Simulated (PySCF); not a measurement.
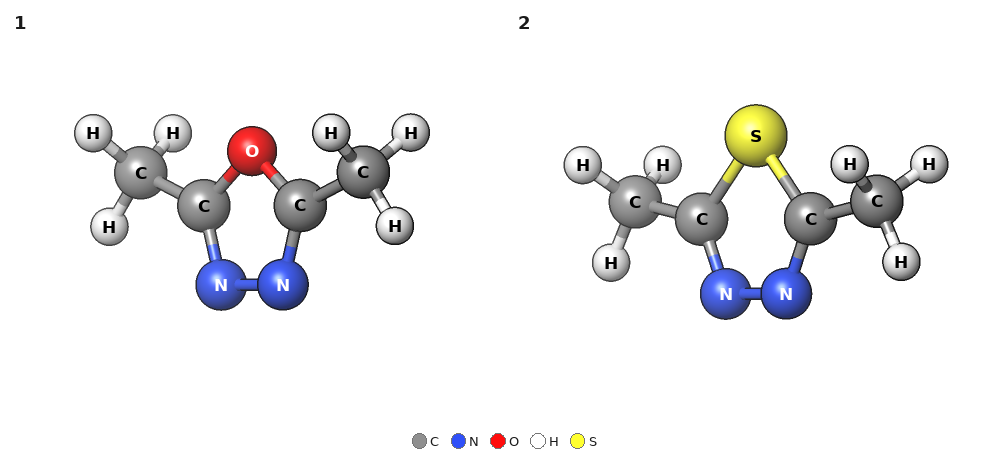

2 molecules with one skeleton, seen from the same side and at one scale. Charge 0, singlet. Computed geometries: GFN2-xTB optimisations, one conformation each. Properties computed with PySCF 2.14.0.

One atom differs, called X below: O in panel 1, S in panel 2. Their formulas are C4H6N2O (`Cc1nnc(C)o1`), C4H6N2S (`Cc1nnc(C)s1`).

In which is the mean GIAO shielding of the 2 C atoms bonded to X larger (PBE0/pcSseg-1)?

Answer. In panel 1 (X = O).

In which is the angle C–X–C larger (GFN2-xTB)?

Answer. In panel 1 (X = O).

Give the values. With GFN2-xTB: mean length of X–C (Å), angle C–X–C (°). With PBE0/pcSseg-1: dipole moment (D), HOMO energy (Kohn–Sham orbital) (eV), HOMO–LUMO gap (eV), Hirshfeld charge of X (e), mean GIAO shielding of the 2 C atoms bonded to X (ppm).

| quantity | 1 (O) | 2 (S) | 2 − 1 |
| --- | --- | --- | --- |
| mean length of X–C (Å) | 1.357 | 1.762 | +0.405 |
| angle C–X–C (°) | 102.5 | 85.4 | −17.1 |
| dipole moment (D) | 3.64 | 3.09 | −0.55 |
| HOMO energy (Kohn–Sham orbital) (eV) | −7.59 | −7.42 | +0.17 |
| HOMO–LUMO gap (eV) | 7.44 | 6.47 | −0.97 |
| Hirshfeld charge of X (e) | −0.07 | 0.07 | +0.14 |
| mean GIAO shielding of the 2 C atoms bonded to X (ppm) | 16.7 | 16.2 | −0.5 |

Of two timed runs behind this (PBE0/pcSseg-1 NMR shielding; inputs of 13 atoms), the shorter took 37 s of wall time and the longer 50 s, on one thread (processor not recorded).
